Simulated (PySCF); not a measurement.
## Run report: SiNH5, single-point calculation

- system: SiNH5, SMILES [SiH3]N
- method: HF/STO-3G, RHF (PySCF 2.14.0)

The geometry was optimised with PBE0-D4/def2-TZVP.

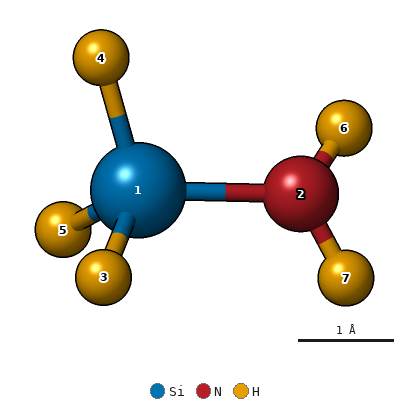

*The structure as given in the input (ball-and-stick view, seen at a tilt; atoms are numbered from 1 in the order of the input).*

Input (run.py)
```python
from pyscf import gto

mol = gto.M(
    atom='''
Si    -0.769916    -0.575529    -0.818295
N      1.164062     0.670858     1.477626
H     -0.010838    -3.246525    -1.234566
H     -3.413269    -0.439091     0.118401
H     -0.699267     0.716110    -3.328074
H      0.723398     2.343602     2.271829
H      3.051484     0.473261     1.330055
''',
    spin=0,
    verbose=3,
    unit='bohr',
    basis='sto-3g',
    max_memory=1860,
)

mf = mol.RHF()
mf.conv_tol = 1e-10
mf.kernel()
if not mf.converged:
    mf = mf.newton().run(mf.mo_coeff, mf.mo_occ)

energy = mf.e_tot
print('Final energy', energy)
```

Launched with:
```bash
OMP_NUM_THREADS=1 python run.py
```

Output
```
converged SCF energy = -342.245790692636
Final energy -342.24579069263564
```

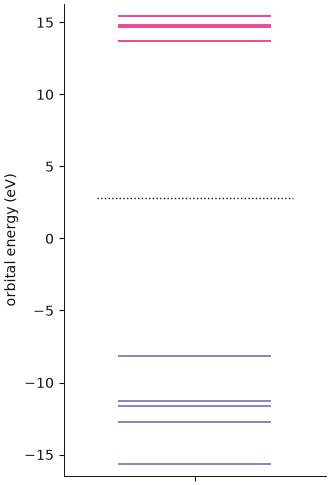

*Orbital energies near the frontier; the dotted line parts filled from empty levels, and levels within 0.02 eV of each other stand side by side.*

Highest filled −8.14 eV, lowest empty 13.69 eV, 21.83 eV apart.

Summary

| quantity | value |
| --- | --- |
| outcome | converged |
| total energy | −342.245791 hartree |
| basis functions | 19 |
| HOMO | −8.14 eV |
| LUMO | 13.69 eV |
| dipole moment | 0.96 D |
| hardware | 1 thread of AMD EPYC (Zen 4), 24 GiB of memory available, shared host |
| wall time | 0.75 s |
| peak memory | 0.12 GiB |
